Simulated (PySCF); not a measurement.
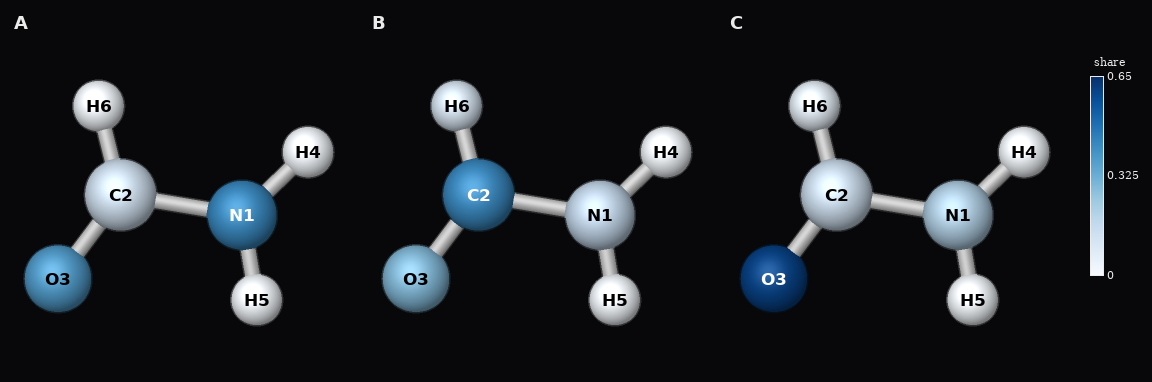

Each panel colours the atoms by their Löwdin share in one orbital (up to four of the largest shares; other atoms are shown as zero). Geometry: a distorted geometry made from a computed GFN2-xTB structure, not a minimum. Method: B3LYP/def2-SVPD (PySCF 2.14.0).

**The panels show the HOMO−1, HOMO, LUMO, in some order. Which is which?**

A: HOMO−1, −7.88 eV; N1 0.42, O3 0.37, C2 0.12
B: LUMO, −0.15 eV; C2 0.42, O3 0.28, N1 0.16, H6 0.09
C: HOMO, −7.58 eV; O3 0.60, N1 0.20, C2 0.12, H6 0.04

Cost: the TDDFT B3LYP/def2-SVPD run behind this (6 atoms in its input) took 2.8 s on one thread (processor not recorded).
